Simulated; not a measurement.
# Single-point calculation of C$_{3}$H$_{11}$AlN

- system: C$_{3}$H$_{11}$AlN, multiplicity 2
- method: PBE0/def2-SVP, UKS, dispersion D4

The geometry was optimised with PBE0/def2-SVP.

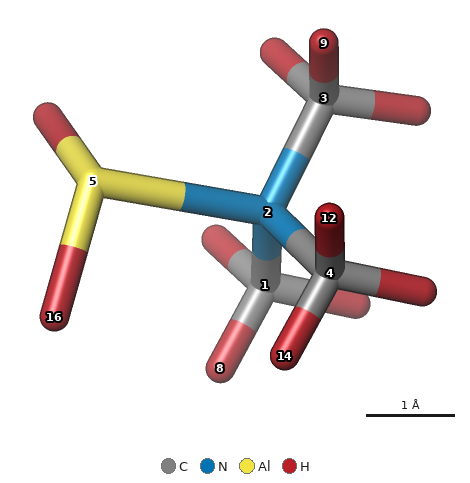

*The structure as given in the input (stick view, seen at a tilt; atoms are numbered from 1 in the order of the input). Sticks mark near contacts.*

Bond lengths as drawn: Al–H 1.62 Å, Al–N 2.11 Å, C–H 1.10 to 1.11 Å and C–N 1.47 Å.

## Input
```yaml
crystal:
  periodic: [false, false, false]
  atoms:
    - {symbol: C, position_ang: [-0.412658, 0.334262, -1.416068]}
    - {symbol: "N", position_ang: [0.102607, -0.046895, -0.094817]}
    - {symbol: C, position_ang: [1.383008, 0.621209, 0.165058]}
    - {symbol: C, position_ang: [0.253578, -1.503921, -0.007570]}
    - {symbol: Al, position_ang: [-1.299493, 0.580967, 1.349196]}
    - {symbol: H, position_ang: [-0.552156, 1.423090, -1.453641]}
    - {symbol: H, position_ang: [0.286980, 0.027165, -2.215064]}
    - {symbol: H, position_ang: [-1.386458, -0.146296, -1.581007]}
    - {symbol: H, position_ang: [1.743752, 0.347991, 1.166809]}
    - {symbol: H, position_ang: [1.239829, 1.709999, 0.133574]}
    - {symbol: H, position_ang: [2.139266, 0.330005, -0.585812]}
    - {symbol: H, position_ang: [0.614171, -1.776975, 0.994283]}
    - {symbol: H, position_ang: [0.969033, -1.872242, -0.764535]}
    - {symbol: H, position_ang: [-0.722498, -1.982387, -0.166614]}
    - {symbol: H, position_ang: [-1.274528, 2.161080, 1.011303]}
    - {symbol: H, position_ang: [-2.565312, -0.269801, 0.814923]}
basis:
  gaussian:
    orbitals: def2-SVP
magnetization:
  spin_polarized: true
  initial_magnetization: 1
hamiltonian:
  xc: {name: PBE0}
  dispersion: d4
```

Run as:
```bash
dft run run.yaml --threads 8 --pin off --max-ram 17400MiB --events-out events.jsonl --progress --plain --runs-dir runs
```

## Log
```
Functional definition: PBE0
  name "PBE0"
  parameter a = 0.25
  parameter kappa = 0.804
  parameter beta = 0.06672455060314922
  exchange = (1 - a)*pbe_x(kappa = kappa, mu = beta*pi^2/3) + a*exact_x
  correlation = pbe_c(beta = beta)
1510 factors; their error is unknown
mean field evaluation 1: about -11356.5084 eV, gradient 3.2e1 eV
mean field evaluation 2: about -11355.7967 eV, gradient 3.4e1 eV
mean field evaluation 4: about -11361.6812 eV, gradient 1.8e0 eV
mean field evaluation 8: about -11361.6886 eV, gradient 5.1e-2 eV
mean field evaluation 16: about -11361.7638 eV, gradient 4.4e-4 eV
mean field -11361.76381491 eV, -417.5371189180 hartree, gradient 3.2e-5 eV, S^2 0.750929; 0 other end points of the search recorded, 0 dependent functions left out
reference -11361.76384905 eV, -417.5371201723 hartree; 25, 24 occupied and 104, 105 virtual orbitals, 1510 factors
Total energy: -11362.06738180 eV, -417.5482747953 hartree
```

## Key numbers

```csv
quantity,value
outcome,converged
total energy,−417.548275 hartree
SCF energy,−417.537120 hartree
dispersion energy,−0.011155 hartree
basis functions,129
⟨S²⟩,0.751
SCF solution under orbital rotations,stable
hardware,"8 threads of Arm Neoverse V2, 24 GiB of memory available, shared host"
wall time,1.8 s (CPU time 13 s)
peak memory,0.47 GiB
```
